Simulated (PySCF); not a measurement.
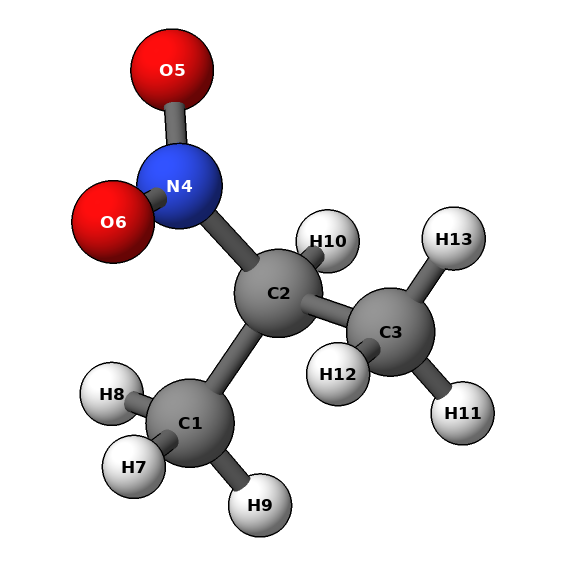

Computed geometry: GFN2-xTB optimisation. No frequency run is at hand to confirm it as a minimum. Level of theory: GIAO PBE0/pcSseg-1 NMR shielding, non-relativistic, gas phase (PySCF 2.14.0). Principal shieldings σ11 ≤ σ22 ≤ σ33, span Ω = σ33 − σ11, skew κ = 3(σiso − σ22)/Ω.

Give the shielding tensors of the N atoms.

| atom | σ11 | σ22 | σ33 | σiso | Ω | κ |
| --- | --- | --- | --- | --- | --- | --- |
| N4 | −275.4 | −257.3 | 57.3 | −158.5 | 332.7 | 0.89 |

Shieldings and span in ppm.

Timing: the PBE0/pcSseg-1 NMR shielding run behind this (13 atoms in its input) took 14 s (wall time) on one thread (processor not recorded).
